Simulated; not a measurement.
Molecular dynamics of SiHClF₂ (part 2 of 3)

SiHClF₂; RKS PBE/def2-SVP. It belongs to a series of runs on one base structure; here: dynamics from the start.

Geometry of the input (Å):
```
Si 0.0062  0.0302  -0.0202
F  -0.0209  0.0144  1.5990
H  1.4094  -0.0003  -0.4975
Cl -0.9951  1.6884  -0.6817
F  -0.7750  -1.2920  -0.5346
```

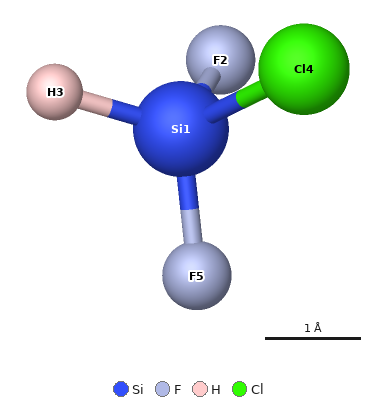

Figure 1. The geometry at step 172 of the log (ball-and-stick view, seen at a tilt; atoms are numbered from 1 in the order of the input).

### What the program printed, continued
```
md step   108: t =    54.00 fs  T =   277.6 K  F+E_penalty+E_count = -25829.58403191 eV  E_kin = 0.107661 eV  conserved = -25829.48924310 eV  (29 SCF iters)
md step   109: t =    54.50 fs  T =   300.5 K  F+E_penalty+E_count = -25829.59256001 eV  E_kin = 0.116523 eV  conserved = -25829.48925208 eV  (29 SCF iters)
md step   110: t =    55.00 fs  T =   322.3 K  F+E_penalty+E_count = -25829.60064363 eV  E_kin = 0.124972 eV  conserved = -25829.48925933 eV  (25 SCF iters)
md step   111: t =    55.50 fs  T =   342.7 K  F+E_penalty+E_count = -25829.60815631 eV  E_kin = 0.132880 eV  conserved = -25829.48926453 eV  (28 SCF iters)
md step   112: t =    56.00 fs  T =   361.4 K  F+E_penalty+E_count = -25829.61499959 eV  E_kin = 0.140146 eV  conserved = -25829.48926897 eV  (28 SCF iters)
md step   113: t =    56.50 fs  T =   378.3 K  F+E_penalty+E_count = -25829.62109181 eV  E_kin = 0.146687 eV  conserved = -25829.48927306 eV  (28 SCF iters)
md step   114: t =    57.00 fs  T =   393.1 K  F+E_penalty+E_count = -25829.62635875 eV  E_kin = 0.152424 eV  conserved = -25829.48927737 eV  (28 SCF iters)
md step   115: t =    57.50 fs  T =   405.6 K  F+E_penalty+E_count = -25829.63072393 eV  E_kin = 0.157278 eV  conserved = -25829.48928230 eV  (28 SCF iters)
md step   116: t =    58.00 fs  T =   415.6 K  F+E_penalty+E_count = -25829.63410287 eV  E_kin = 0.161162 eV  conserved = -25829.48928788 eV  (28 SCF iters)
md step   117: t =    58.50 fs  T =   422.9 K  F+E_penalty+E_count = -25829.63640342 eV  E_kin = 0.163981 eV  conserved = -25829.48929368 eV  (28 SCF iters)
md step   118: t =    59.00 fs  T =   427.1 K  F+E_penalty+E_count = -25829.63753236 eV  E_kin = 0.165639 eV  conserved = -25829.48929862 eV  (28 SCF iters)
md step   119: t =    59.50 fs  T =   428.2 K  F+E_penalty+E_count = -25829.63740881 eV  E_kin = 0.166051 eV  conserved = -25829.48930225 eV  (28 SCF iters)
md step   120: t =    60.00 fs  T =   425.9 K  F+E_penalty+E_count = -25829.63597782 eV  E_kin = 0.165161 eV  conserved = -25829.48930324 eV  (28 SCF iters)
md step   121: t =    60.50 fs  T =   420.2 K  F+E_penalty+E_count = -25829.63322680 eV  E_kin = 0.162951 eV  conserved = -25829.48930104 eV  (28 SCF iters)
md step   122: t =    61.00 fs  T =   411.2 K  F+E_penalty+E_count = -25829.62919616 eV  E_kin = 0.159458 eV  conserved = -25829.48929515 eV  (28 SCF iters)
md step   123: t =    61.50 fs  T =   399.1 K  F+E_penalty+E_count = -25829.62398551 eV  E_kin = 0.154778 eV  conserved = -25829.48928562 eV  (28 SCF iters)
md step   124: t =    62.00 fs  T =   384.4 K  F+E_penalty+E_count = -25829.61775211 eV  E_kin = 0.149064 eV  conserved = -25829.48927298 eV  (28 SCF iters)
md step   125: t =    62.50 fs  T =   367.5 K  F+E_penalty+E_count = -25829.61070263 eV  E_kin = 0.142518 eV  conserved = -25829.48925806 eV  (28 SCF iters)
md step   126: t =    63.00 fs  T =   349.1 K  F+E_penalty+E_count = -25829.60307945 eV  E_kin = 0.135380 eV  conserved = -25829.48924213 eV  (28 SCF iters)
md step   127: t =    63.50 fs  T =   329.8 K  F+E_penalty+E_count = -25829.59514264 eV  E_kin = 0.127907 eV  conserved = -25829.48922600 eV  (28 SCF iters)
md step   128: t =    64.00 fs  T =   310.4 K  F+E_penalty+E_count = -25829.58715226 eV  E_kin = 0.120357 eV  conserved = -25829.48921094 eV  (25 SCF iters)
md step   129: t =    64.50 fs  T =   291.3 K  F+E_penalty+E_count = -25829.57935019 eV  E_kin = 0.112970 eV  conserved = -25829.48919786 eV  (28 SCF iters)
md step   130: t =    65.00 fs  T =   273.2 K  F+E_penalty+E_count = -25829.57194574 eV  E_kin = 0.105958 eV  conserved = -25829.48918739 eV  (28 SCF iters)
md step   131: t =    65.50 fs  T =   256.6 K  F+E_penalty+E_count = -25829.56510574 eV  E_kin = 0.099486 eV  conserved = -25829.48917981 eV  (28 SCF iters)
md step   132: t =    66.00 fs  T =   241.6 K  F+E_penalty+E_count = -25829.55895007 eV  E_kin = 0.093677 eV  conserved = -25829.48917505 eV  (29 SCF iters)
md step   133: t =    66.50 fs  T =   228.5 K  F+E_penalty+E_count = -25829.55355312 eV  E_kin = 0.088609 eV  conserved = -25829.48917268 eV  (29 SCF iters)
md step   134: t =    67.00 fs  T =   217.4 K  F+E_penalty+E_count = -25829.54895065 eV  E_kin = 0.084320 eV  conserved = -25829.48917191 eV  (29 SCF iters)
md step   135: t =    67.50 fs  T =   208.4 K  F+E_penalty+E_count = -25829.54515171 eV  E_kin = 0.080823 eV  conserved = -25829.48917209 eV  (29 SCF iters)
md step   136: t =    68.00 fs  T =   201.4 K  F+E_penalty+E_count = -25829.54215224 eV  E_kin = 0.078116 eV  conserved = -25829.48917219 eV  (28 SCF iters)
md step   137: t =    68.50 fs  T =   196.5 K  F+E_penalty+E_count = -25829.53995010 eV  E_kin = 0.076203 eV  conserved = -25829.48917145 eV  (28 SCF iters)
md step   138: t =    69.00 fs  T =   193.7 K  F+E_penalty+E_count = -25829.53855711 eV  E_kin = 0.075097 eV  conserved = -25829.48916946 eV  (29 SCF iters)
md step   139: t =    69.50 fs  T =   193.0 K  F+E_penalty+E_count = -25829.53800572 eV  E_kin = 0.074835 eV  conserved = -25829.48916626 eV  (28 SCF iters)
md step   140: t =    70.00 fs  T =   194.6 K  F+E_penalty+E_count = -25829.53834801 eV  E_kin = 0.075470 eV  conserved = -25829.48916248 eV  (28 SCF iters)
md step   141: t =    70.50 fs  T =   198.7 K  F+E_penalty+E_count = -25829.53964577 eV  E_kin = 0.077068 eV  conserved = -25829.48915923 eV  (28 SCF iters)
md step   142: t =    71.00 fs  T =   205.5 K  F+E_penalty+E_count = -25829.54195257 eV  E_kin = 0.079684 eV  conserved = -25829.48915788 eV  (28 SCF iters)
md step   143: t =    71.50 fs  T =   214.9 K  F+E_penalty+E_count = -25829.54529092 eV  E_kin = 0.083344 eV  conserved = -25829.48916009 eV  (28 SCF iters)
md step   144: t =    72.00 fs  T =   227.0 K  F+E_penalty+E_count = -25829.54962813 eV  E_kin = 0.088017 eV  conserved = -25829.48916696 eV  (28 SCF iters)
md step   145: t =    72.50 fs  T =   241.4 K  F+E_penalty+E_count = -25829.55485857 eV  E_kin = 0.093603 eV  conserved = -25829.48917937 eV  (28 SCF iters)
md step   146: t =    73.00 fs  T =   257.7 K  F+E_penalty+E_count = -25829.56079396 eV  E_kin = 0.099916 eV  conserved = -25829.48919654 eV  (25 SCF iters)
md step   147: t =    73.50 fs  T =   275.1 K  F+E_penalty+E_count = -25829.56716945 eV  E_kin = 0.106696 eV  conserved = -25829.48921708 eV  (28 SCF iters)
md step   148: t =    74.00 fs  T =   293.0 K  F+E_penalty+E_count = -25829.57366265 eV  E_kin = 0.113623 eV  conserved = -25829.48923948 eV  (28 SCF iters)
md step   149: t =    74.50 fs  T =   310.4 K  F+E_penalty+E_count = -25829.57992213 eV  E_kin = 0.120350 eV  conserved = -25829.48926125 eV  (28 SCF iters)
md step   150: t =    75.00 fs  T =   326.3 K  F+E_penalty+E_count = -25829.58560383 eV  E_kin = 0.126532 eV  conserved = -25829.48928035 eV  (28 SCF iters)
md step   151: t =    75.50 fs  T =   340.1 K  F+E_penalty+E_count = -25829.59040600 eV  E_kin = 0.131866 eV  conserved = -25829.48929526 eV  (28 SCF iters)
md step   152: t =    76.00 fs  T =   351.0 K  F+E_penalty+E_count = -25829.59409721 eV  E_kin = 0.136120 eV  conserved = -25829.48930407 eV  (28 SCF iters)
md step   153: t =    76.50 fs  T =   358.8 K  F+E_penalty+E_count = -25829.59653804 eV  E_kin = 0.139147 eV  conserved = -25829.48930708 eV  (28 SCF iters)
md step   154: t =    77.00 fs  T =   363.4 K  F+E_penalty+E_count = -25829.59768533 eV  E_kin = 0.140902 eV  conserved = -25829.48930379 eV  (28 SCF iters)
md step   155: t =    77.50 fs  T =   364.7 K  F+E_penalty+E_count = -25829.59759058 eV  E_kin = 0.141427 eV  conserved = -25829.48929549 eV  (28 SCF iters)
md step   156: t =    78.00 fs  T =   363.2 K  F+E_penalty+E_count = -25829.59638415 eV  E_kin = 0.140848 eV  conserved = -25829.48928345 eV  (28 SCF iters)
md step   157: t =    78.50 fs  T =   359.3 K  F+E_penalty+E_count = -25829.59425492 eV  E_kin = 0.139347 eV  conserved = -25829.48926928 eV  (28 SCF iters)
md step   158: t =    79.00 fs  T =   353.7 K  F+E_penalty+E_count = -25829.59142562 eV  E_kin = 0.137142 eV  conserved = -25829.48925446 eV  (28 SCF iters)
md step   159: t =    79.50 fs  T =   346.7 K  F+E_penalty+E_count = -25829.58812812 eV  E_kin = 0.134460 eV  conserved = -25829.48924038 eV  (28 SCF iters)
md step   160: t =    80.00 fs  T =   339.2 K  F+E_penalty+E_count = -25829.58458106 eV  E_kin = 0.131518 eV  conserved = -25829.48922816 eV  (28 SCF iters)
md step   161: t =    80.50 fs  T =   331.4 K  F+E_penalty+E_count = -25829.58097197 eV  E_kin = 0.128502 eV  conserved = -25829.48921851 eV  (28 SCF iters)
md step   162: t =    81.00 fs  T =   323.8 K  F+E_penalty+E_count = -25829.57744573 eV  E_kin = 0.125556 eV  conserved = -25829.48921170 eV  (27 SCF iters)
md step   163: t =    81.50 fs  T =   316.6 K  F+E_penalty+E_count = -25829.57410012 eV  E_kin = 0.122778 eV  conserved = -25829.48920758 eV  (27 SCF iters)
md step   164: t =    82.00 fs  T =   310.0 K  F+E_penalty+E_count = -25829.57098880 eV  E_kin = 0.120224 eV  conserved = -25829.48920556 eV  (25 SCF iters)
md step   165: t =    82.50 fs  T =   304.1 K  F+E_penalty+E_count = -25829.56813108 eV  E_kin = 0.117914 eV  conserved = -25829.48920469 eV  (27 SCF iters)
md step   166: t =    83.00 fs  T =   298.8 K  F+E_penalty+E_count = -25829.56552701 eV  E_kin = 0.115852 eV  conserved = -25829.48920388 eV  (27 SCF iters)
md step   167: t =    83.50 fs  T =   294.1 K  F+E_penalty+E_count = -25829.56317511 eV  E_kin = 0.114037 eV  conserved = -25829.48920206 eV  (27 SCF iters)
md step   168: t =    84.00 fs  T =   290.1 K  F+E_penalty+E_count = -25829.56108963 eV  E_kin = 0.112487 eV  conserved = -25829.48919845 eV  (27 SCF iters)
md step   169: t =    84.50 fs  T =   286.9 K  F+E_penalty+E_count = -25829.55931329 eV  E_kin = 0.111244 eV  conserved = -25829.48919275 eV  (27 SCF iters)
md step   170: t =    85.00 fs  T =   284.7 K  F+E_penalty+E_count = -25829.55792233 eV  E_kin = 0.110388 eV  conserved = -25829.48918526 eV  (27 SCF iters)
md step   171: t =    85.50 fs  T =   283.7 K  F+E_penalty+E_count = -25829.55702141 eV  E_kin = 0.110022 eV  conserved = -25829.48917698 eV  (27 SCF iters)
md step   172: t =    86.00 fs  T =   284.4 K  F+E_penalty+E_count = -25829.55672814 eV  E_kin = 0.110267 eV  conserved = -25829.48916931 eV  (27 SCF iters)
md step   173: t =    86.50 fs  T =   286.8 K  F+E_penalty+E_count = -25829.55715000 eV  E_kin = 0.111231 eV  conserved = -25829.48916412 eV  (27 SCF iters)
md step   174: t =    87.00 fs  T =   291.4 K  F+E_penalty+E_count = -25829.55835698 eV  E_kin = 0.112987 eV  conserved = -25829.48916282 eV  (27 SCF iters)
md step   175: t =    87.50 fs  T =   298.0 K  F+E_penalty+E_count = -25829.56035820 eV  E_kin = 0.115546 eV  conserved = -25829.48916632 eV  (27 SCF iters)
md step   176: t =    88.00 fs  T =   306.5 K  F+E_penalty+E_count = -25829.56308671 eV  E_kin = 0.118845 eV  conserved = -25829.48917472 eV  (27 SCF iters)
md step   177: t =    88.50 fs  T =   316.5 K  F+E_penalty+E_count = -25829.56639769 eV  E_kin = 0.122744 eV  conserved = -25829.48918719 eV  (27 SCF iters)
md step   178: t =    89.00 fs  T =   327.6 K  F+E_penalty+E_count = -25829.57008061 eV  E_kin = 0.127036 eV  conserved = -25829.48920215 eV  (27 SCF iters)
md step   179: t =    89.50 fs  T =   339.0 K  F+E_penalty+E_count = -25829.57388335 eV  E_kin = 0.131473 eV  conserved = -25829.48921775 eV  (27 SCF iters)
md step   180: t =    90.00 fs  T =   350.2 K  F+E_penalty+E_count = -25829.57754242 eV  E_kin = 0.135794 eV  conserved = -25829.48923182 eV  (28 SCF iters)
md step   181: t =    90.50 fs  T =   360.4 K  F+E_penalty+E_count = -25829.58081449 eV  E_kin = 0.139754 eV  conserved = -25829.48924287 eV  (28 SCF iters)
md step   182: t =    91.00 fs  T =   369.2 K  F+E_penalty+E_count = -25829.58350141 eV  E_kin = 0.143156 eV  conserved = -25829.48924969 eV  (28 SCF iters)
md step   183: t =    91.50 fs  T =   376.1 K  F+E_penalty+E_count = -25829.58546731 eV  E_kin = 0.145860 eV  conserved = -25829.48925249 eV  (25 SCF iters)
md step   184: t =    92.00 fs  T =   381.1 K  F+E_penalty+E_count = -25829.58664214 eV  E_kin = 0.147792 eV  conserved = -25829.48925110 eV  (28 SCF iters)
md step   185: t =    92.50 fs  T =   384.1 K  F+E_penalty+E_count = -25829.58701849 eV  E_kin = 0.148940 eV  conserved = -25829.48924657 eV  (28 SCF iters)
md step   186: t =    93.00 fs  T =   385.1 K  F+E_penalty+E_count = -25829.58663813 eV  E_kin = 0.149339 eV  conserved = -25829.48924049 eV  (28 SCF iters)
md step   187: t =    93.50 fs  T =   384.4 K  F+E_penalty+E_count = -25829.58557358 eV  E_kin = 0.149059 eV  conserved = -25829.48923369 eV  (27 SCF iters)
md step   188: t =    94.00 fs  T =   382.1 K  F+E_penalty+E_count = -25829.58391064 eV  E_kin = 0.148180 eV  conserved = -25829.48922722 eV  (28 SCF iters)
md step   189: t =    94.50 fs  T =   378.5 K  F+E_penalty+E_count = -25829.58173107 eV  E_kin = 0.146781 eV  conserved = -25829.48922191 eV  (28 SCF iters)
md step   190: t =    95.00 fs  T =   373.7 K  F+E_penalty+E_count = -25829.57909944 eV  E_kin = 0.144922 eV  conserved = -25829.48921816 eV  (28 SCF iters)
md step   191: t =    95.50 fs  T =   367.8 K  F+E_penalty+E_count = -25829.57605567 eV  E_kin = 0.142642 eV  conserved = -25829.48921606 eV  (28 SCF iters)
md step   192: t =    96.00 fs  T =   360.9 K  F+E_penalty+E_count = -25829.57261311 eV  E_kin = 0.139951 eV  conserved = -25829.48921506 eV  (28 SCF iters)
md step   193: t =    96.50 fs  T =   352.9 K  F+E_penalty+E_count = -25829.56876407 eV  E_kin = 0.136841 eV  conserved = -25829.48921511 eV  (28 SCF iters)
md step   194: t =    97.00 fs  T =   343.7 K  F+E_penalty+E_count = -25829.56448724 eV  E_kin = 0.133289 eV  conserved = -25829.48921454 eV  (28 SCF iters)
md step   195: t =    97.50 fs  T =   333.4 K  F+E_penalty+E_count = -25829.55976442 eV  E_kin = 0.129275 eV  conserved = -25829.48921348 eV  (28 SCF iters)
md step   196: t =    98.00 fs  T =   321.8 K  F+E_penalty+E_count = -25829.55459203 eV  E_kin = 0.124793 eV  conserved = -25829.48921048 eV  (28 SCF iters)
md step   197: t =    98.50 fs  T =   309.1 K  F+E_penalty+E_count = -25829.54899757 eV  E_kin = 0.119869 eV  conserved = -25829.48920489 eV  (28 SCF iters)
md step   198: t =    99.00 fs  T =   295.5 K  F+E_penalty+E_count = -25829.54304958 eV  E_kin = 0.114570 eV  conserved = -25829.48919648 eV  (28 SCF iters)
md step   199: t =    99.50 fs  T =   281.1 K  F+E_penalty+E_count = -25829.53686202 eV  E_kin = 0.109008 eV  conserved = -25829.48918548 eV  (28 SCF iters)
md step   200: t =   100.00 fs  T =   266.5 K  F+E_penalty+E_count = -25829.53059089 eV  E_kin = 0.103336 eV  conserved = -25829.48917267 eV  (28 SCF iters)
md step   201: t =   100.50 fs  T =   252.0 K  F+E_penalty+E_count = -25829.52442275 eV  E_kin = 0.097740 eV  conserved = -25829.48915919 eV  (25 SCF iters)
md step   202: t =   101.00 fs  T =   238.3 K  F+E_penalty+E_count = -25829.51855678 eV  E_kin = 0.092417 eV  conserved = -25829.48914647 eV  (28 SCF iters)
md step   203: t =   101.50 fs  T =   225.8 K  F+E_penalty+E_count = -25829.51318327 eV  E_kin = 0.087560 eV  conserved = -25829.48913580 eV  (28 SCF iters)
md step   204: t =   102.00 fs  T =   214.9 K  F+E_penalty+E_count = -25829.50846346 eV  E_kin = 0.083331 eV  conserved = -25829.48912846 eV  (28 SCF iters)
md step   205: t =   102.50 fs  T =   205.9 K  F+E_penalty+E_count = -25829.50451312 eV  E_kin = 0.079849 eV  conserved = -25829.48912430 eV  (28 SCF iters)
md step   206: t =   103.00 fs  T =   199.0 K  F+E_penalty+E_count = -25829.50139745 eV  E_kin = 0.077183 eV  conserved = -25829.48912337 eV  (28 SCF iters)
md step   207: t =   103.50 fs  T =   194.3 K  F+E_penalty+E_count = -25829.49913308 eV  E_kin = 0.075357 eV  conserved = -25829.48912490 eV  (28 SCF iters)
md step   208: t =   104.00 fs  T =   191.7 K  F+E_penalty+E_count = -25829.49769990 eV  E_kin = 0.074355 eV  conserved = -25829.48912769 eV  (28 SCF iters)
md step   209: t =   104.50 fs  T =   191.2 K  F+E_penalty+E_count = -25829.49705831 eV  E_kin = 0.074143 eV  conserved = -25829.48913059 eV  (28 SCF iters)
md step   210: t =   105.00 fs  T =   192.6 K  F+E_penalty+E_count = -25829.49716716 eV  E_kin = 0.074687 eV  conserved = -25829.48913261 eV  (28 SCF iters)
md step   211: t =   105.50 fs  T =   195.9 K  F+E_penalty+E_count = -25829.49799868 eV  E_kin = 0.075963 eV  conserved = -25829.48913311 eV  (28 SCF iters)
md step   212: t =   106.00 fs  T =   201.1 K  F+E_penalty+E_count = -25829.49954736 eV  E_kin = 0.077970 eV  conserved = -25829.48913222 eV  (29 SCF iters)
md step   213: t =   106.50 fs  T =   208.2 K  F+E_penalty+E_count = -25829.50183009 eV  E_kin = 0.080728 eV  conserved = -25829.48913031 eV  (29 SCF iters)
md step   214: t =   107.00 fs  T =   217.3 K  F+E_penalty+E_count = -25829.50487970 eV  E_kin = 0.084276 eV  conserved = -25829.48912817 eV  (29 SCF iters)
md step   215: t =   107.50 fs  T =   228.6 K  F+E_penalty+E_count = -25829.50873216 eV  E_kin = 0.088652 eV  conserved = -25829.48912677 eV  (29 SCF iters)
md step   216: t =   108.00 fs  T =   242.1 K  F+E_penalty+E_count = -25829.51341086 eV  E_kin = 0.093885 eV  conserved = -25829.48912724 eV  (29 SCF iters)
md step   217: t =   108.50 fs  T =   257.8 K  F+E_penalty+E_count = -25829.51891006 eV  E_kin = 0.099972 eV  conserved = -25829.48913040 eV  (29 SCF iters)
md step   218: t =   109.00 fs  T =   275.6 K  F+E_penalty+E_count = -25829.52518121 eV  E_kin = 0.106871 eV  conserved = -25829.48913683 eV  (29 SCF iters)
md step   219: t =   109.50 fs  T =   295.2 K  F+E_penalty+E_count = -25829.53212346 eV  E_kin = 0.114485 eV  conserved = -25829.48914671 eV  (25 SCF iters)
md step   220: t =   110.00 fs  T =   316.3 K  F+E_penalty+E_count = -25829.53958047 eV  E_kin = 0.122661 eV  conserved = -25829.48915988 eV  (28 SCF iters)
md step   221: t =   110.50 fs  T =   338.3 K  F+E_penalty+E_count = -25829.54734385 eV  E_kin = 0.131196 eV  conserved = -25829.48917562 eV  (28 SCF iters)
md step   222: t =   111.00 fs  T =   360.6 K  F+E_penalty+E_count = -25829.55516375 eV  E_kin = 0.139841 eV  conserved = -25829.48919291 eV  (28 SCF iters)
md step   223: t =   111.50 fs  T =   382.5 K  F+E_penalty+E_count = -25829.56276551 eV  E_kin = 0.148323 eV  conserved = -25829.48921041 eV  (28 SCF iters)
md step   224: t =   112.00 fs  T =   403.2 K  F+E_penalty+E_count = -25829.56987087 eV  E_kin = 0.156364 eV  conserved = -25829.48922664 eV  (28 SCF iters)
md step   225: t =   112.50 fs  T =   422.2 K  F+E_penalty+E_count = -25829.57622174 eV  E_kin = 0.163702 eV  conserved = -25829.48924056 eV  (28 SCF iters)
md step   226: t =   113.00 fs  T =   438.7 K  F+E_penalty+E_count = -25829.58160140 eV  E_kin = 0.170117 eV  conserved = -25829.48925057 eV  (28 SCF iters)
md step   227: t =   113.50 fs  T =   452.4 K  F+E_penalty+E_count = -25829.58585336 eV  E_kin = 0.175447 eV  conserved = -25829.48925584 eV  (28 SCF iters)
md step   228: t =   114.00 fs  T =   463.1 K  F+E_penalty+E_count = -25829.58889193 eV  E_kin = 0.179599 eV  conserved = -25829.48925677 eV  (28 SCF iters)
md step   229: t =   114.50 fs  T =   470.8 K  F+E_penalty+E_count = -25829.59070120 eV  E_kin = 0.182548 eV  conserved = -25829.48925387 eV  (28 SCF iters)
md step   230: t =   115.00 fs  T =   475.3 K  F+E_penalty+E_count = -25829.59132500 eV  E_kin = 0.184329 eV  conserved = -25829.48924836 eV  (28 SCF iters)
md step   231: t =   115.50 fs  T =   477.1 K  F+E_penalty+E_count = -25829.59084786 eV  E_kin = 0.185018 eV  conserved = -25829.48924223 eV  (28 SCF iters)
md step   232: t =   116.00 fs  T =   476.3 K  F+E_penalty+E_count = -25829.58936910 eV  E_kin = 0.184706 eV  conserved = -25829.48923649 eV  (28 SCF iters)
md step   233: t =   116.50 fs  T =   473.1 K  F+E_penalty+E_count = -25829.58698071 eV  E_kin = 0.183478 eV  conserved = -25829.48923222 eV  (28 SCF iters)
md step   234: t =   117.00 fs  T =   467.8 K  F+E_penalty+E_count = -25829.58375025 eV  E_kin = 0.181395 eV  conserved = -25829.48922996 eV  (28 SCF iters)
md step   235: t =   117.50 fs  T =   460.3 K  F+E_penalty+E_count = -25829.57971508 eV  E_kin = 0.178491 eV  conserved = -25829.48922929 eV  (28 SCF iters)
```

Cost: the PBE/def2-SVP dynamics run behind this (5 atoms in its input) took 2.5 min on one thread of AMD EPYC 9R45 (Zen 5), with a peak memory of 0.12 GiB. The command was `dft run input.yaml --threads 1 --pin off --max-ram 2048MiB --backend cpu --events-out ev --progress --plain --runs-dir out`. The host was shared, so the time is rough. The program was a development build.
